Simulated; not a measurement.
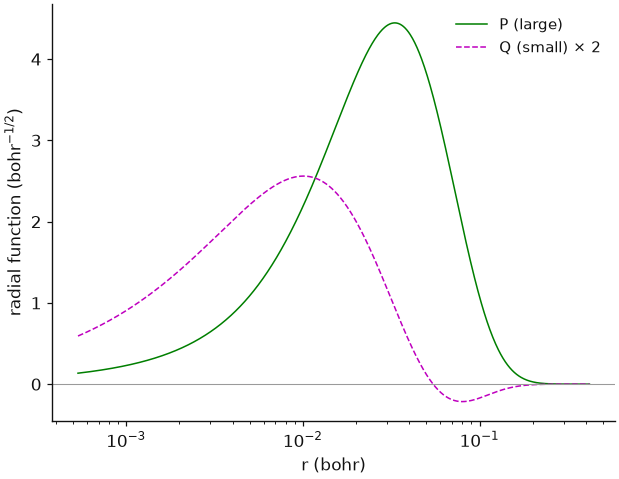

System: the plutonium ion Pu⁸⁸⁺, configuration [He] 2s2 2p2 (open shells shared over both j by 2j + 1). Theory: Dirac Kohn-Sham, BLYP, spin-unpolarised, spherical densities, point nucleus (computed with the in-house radial solver).

```
Z 94
configuration [He] 2s2 2p2 3s0 3p0 3d0
relativity Dirac
functional b88,lyp
spin unpolarised
j_filling average
nucleus point
c 137.035999084
```

The plot shows the large and small radial components of the 2p1/2 spinor.

Read the plot.

The spinor has κ = 1: the large component has l = 1 and 0 radial nodes, the small one has l = 0. The small component carries 3.3 % of the norm; ⟨r⟩ = 0.0426 bohr and the eigenvalue is −32.76 keV.

The run behind this took 0.08 s on one thread (processor not recorded).
